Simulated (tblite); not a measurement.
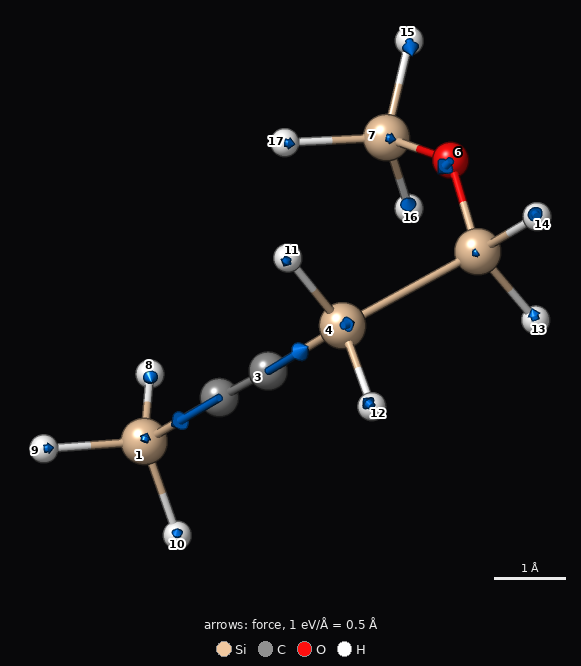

Starting geometry of C$_{2}$H$_{10}$OSi$_{4}$ with the computed forces as blue arrows. Style: ball-and-stick. Shown from a free direction.

These are results of GFN2-xTB geometry optimisation, gas phase (tblite 0.8.0), not measurements. 

Is this structure relaxed? If not, where do the atoms go?

Answer. It isn't relaxed: the largest force vector, on a C atom, is 2.45 eV/Å. The final displacements have little in common with the starting forces (cosine between the two patterns 0.23). The energy falls by 6.12 kcal/mol in 65 geometry steps. The largest move after the best rigid fit is that of the O atom, 0.38 Å. By element the largest moves are O 0.38 Å, H 0.37 Å, Si 0.09 Å, C 0.08 Å. Some distances before and after: O–Si 1.660 → 1.616 Å, Si–Si 2.341 → 2.305 Å, H–Si 1.489 → 1.461 Å, C–Si 1.877 → 1.853 Å. Among the angles between lasting bonds that change: Si–O–Si 139.0° → 158.8°, Si–Si–H 109.2° → 115.3°, O–Si–H 108.4° → 102.9°. Among other motions, groups turn about O–Si by about 20°. The run took 0.64 s on 1 thread of Arm Neoverse V1 (shared host).
